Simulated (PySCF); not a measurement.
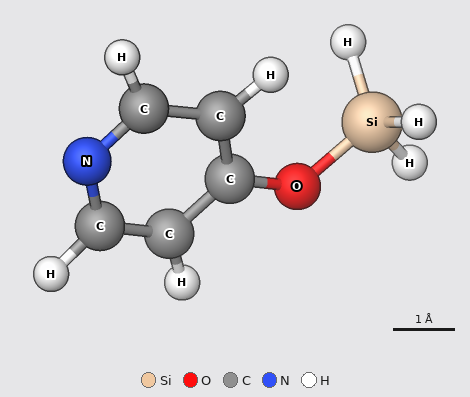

The structure as given in the input (ball-and-stick view, seen at a tilt). Bond lengths as drawn: C–C 1.37 to 1.41 Å, C–H 1.07 to 1.13 Å, C–N 1.28 to 1.35 Å, C–O 1.34 Å, H–Si 1.43 to 1.44 Å and O–Si 1.63 Å.

**C5H7NOSi: NMR shielding calculation**

- system: C5H7NOSi, SMILES [SiH3]Oc1ccncc1
- method: GIAO PBE0/pcSseg-1 NMR shielding, non-relativistic, gas phase (PySCF 2.14.0)

The geometry comes from this level: GFN2-xTB, MD frame at 1000 fs, 200 K. It belongs to a series of runs on one base structure; here: MD frame at 1000 fs, 200 K. Figures and captions count atoms from 1; the log counts them from 0 in places.

**The input**
```
{"job": {"kind": "nmr", "xc": "PBE0", "basis": "pcSseg-1", "pop": false}, "charge": 0, "multiplicity": 1}
Si     2.310600     0.747300     0.790000
O      1.311300    -0.296100     0.031100
C     -0.032000    -0.334700     0.081000
C     -0.652600    -1.137500    -0.840200
C     -2.062000    -1.195600    -0.734300
N     -2.776800    -0.354200     0.047600
C     -2.132000     0.450100     0.807200
C     -0.755400     0.448200     0.980700
H      2.340100     0.446200     2.193900
H      3.478700     0.357000     0.068700
H      2.025700     2.127200     0.540500
H     -0.025500    -1.755200    -1.463100
H     -2.699600    -1.972500    -1.254800
H     -2.817400     1.140800     1.254400
H     -0.189600     1.065300     1.658400
```

The first line tells a small driver script what to run in PySCF; the rest is the geometry in Å.

Hardware: 1 CPU thread, shared host.

Command:
```bash
OMP_NUM_THREADS=1 python <driver script> task.json out
```

**Output**
```
coarse grid: 13544 points
cycle   1  E = -613.5278294529  dE =  1.511e+00  |g| = 6.484e-01  |ddm| = 3.777e+00
cycle   2  E = -613.4435095133  dE =  8.432e-02  |g| = 9.486e-01  |ddm| = 1.507e+00
cycle   3  E = -613.6054784229  dE = -1.620e-01  |g| = 1.069e-01  |ddm| = 9.800e-01
cycle   4  E = -613.6075825708  dE = -2.104e-03  |g| = 3.946e-02  |ddm| = 1.162e-01
cycle   5  E = -613.6079303141  dE = -3.477e-04  |g| = 1.019e-02  |ddm| = 4.091e-02
cycle   6  E = -613.6079495530  dE = -1.924e-05  |g| = 4.606e-03  |ddm| = 1.234e-02
cycle   7  E = -613.6079547332  dE = -5.180e-06  |g| = 1.138e-03  |ddm| = 5.348e-03
final grid: 127776 points
cycle   8  E = -613.6614800855  dE = -2.430e-05  |g| = 8.464e-03  |ddm| = 3.422e-02
cycle   9  E = -613.6614634708  dE =  1.661e-05  |g| = 1.279e-02  |ddm| = 1.705e-02
cycle  10  E = -613.6614939615  dE = -3.049e-05  |g| = 1.107e-03  |ddm| = 1.072e-02
cycle  11  E = -613.6614942243  dE = -2.628e-07  |g| = 2.388e-04  |ddm| = 1.295e-03
cycle  12  E = -613.6614942333  dE = -8.998e-09  |g| = 1.389e-04  |ddm| = 3.264e-04
cycle  13  E = -613.6614942382  dE = -4.908e-09  |g| = 3.572e-05  |ddm| = 1.707e-04
cycle  14  E = -613.6614942385  dE = -2.794e-10  |g| = 1.182e-05  |ddm| = 4.229e-05
```

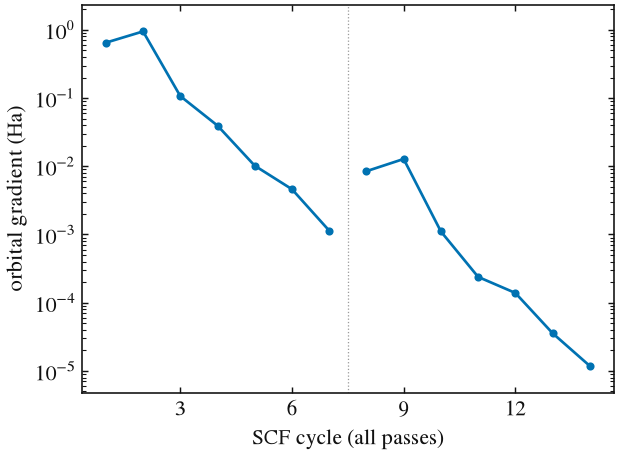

Convergence of the self-consistent field: orbital gradient against the SCF cycle. The dotted line marks the change from a coarse to the final integration grid. The first 7 cycles use a coarse grid, the final grid takes over at cycle 8, and the field converges after 14 cycles in all.

```
converged SCF energy = -613.6614942385

GIAO shielding tensors (ppm)
atom      isotropic    diamagn.    paramagn.     s11        s22        s33       span
  0 Si     389.170     881.021    -491.851    342.489    360.858    464.163    121.675
  1 O      229.400     398.757    -169.357    139.837    238.277    310.087    170.250
  2 C       16.694     253.077    -236.383    -83.947     10.728    123.302    207.250
  3 C       64.710     255.036    -190.326    -32.990     63.934    163.185    196.175
  4 C       21.317     250.850    -229.533    -84.159     11.815    136.293    220.452
  5 N      -65.710     332.668    -398.378   -340.267   -163.309    306.446    646.713
  6 C       36.529     248.621    -212.092    -60.677     22.861    147.402    208.078
  7 C       78.264     261.723    -183.458    -12.879     75.599    172.073    184.952
  8 H       26.869      29.997      -3.128     23.825     24.784     31.997      8.173
  9 H       27.061      29.992      -2.932     22.689     26.063     32.430      9.741
 10 H       27.080      30.683      -3.603     24.108     25.426     31.707      7.599
 11 H       24.211      32.320      -8.109     21.116     22.886     28.630      7.514
 12 H       22.273      27.038      -4.765     18.337     22.680     25.802      7.465
 13 H       23.079      28.951      -5.872     18.065     24.225     26.948      8.883
 14 H       25.180      34.347      -9.167     21.935     23.866     29.740      7.805
```

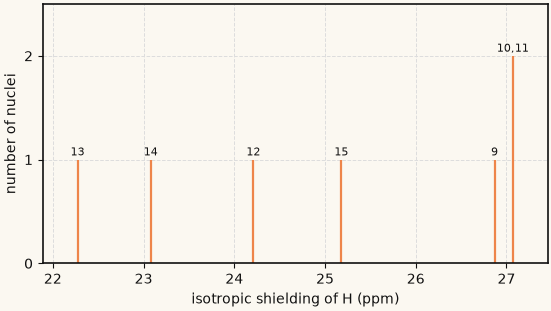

Isotropic shieldings of the hydrogen nuclei in this fixed geometry, labelled by atom number; shielding grows to the right, so chemical shift grows to the left. The least shielded is H13 (22.3 ppm), the most shielded H11 (27.1 ppm).

**Summary**

| quantity | value |
| --- | --- |
| outcome | converged |
| total energy | −613.661494 hartree |
| HOMO | −7.34 eV |
| LUMO | −0.82 eV |
| dipole moment | 2.36 D |
| isotropic shielding, Si | 389.2 ppm |
| isotropic shielding, O | 229.4 ppm |
| isotropic shielding, C | 16.7 to 78.3 ppm |
| isotropic shielding, N | −65.7 ppm |
| isotropic shielding, H | 22.3 to 27.1 ppm |
| wall time | 58 s |
| peak memory | 0.84 GiB |

Hardware used: one thread of Intel Xeon at 2.5 GHz. The machine was shared with other jobs.
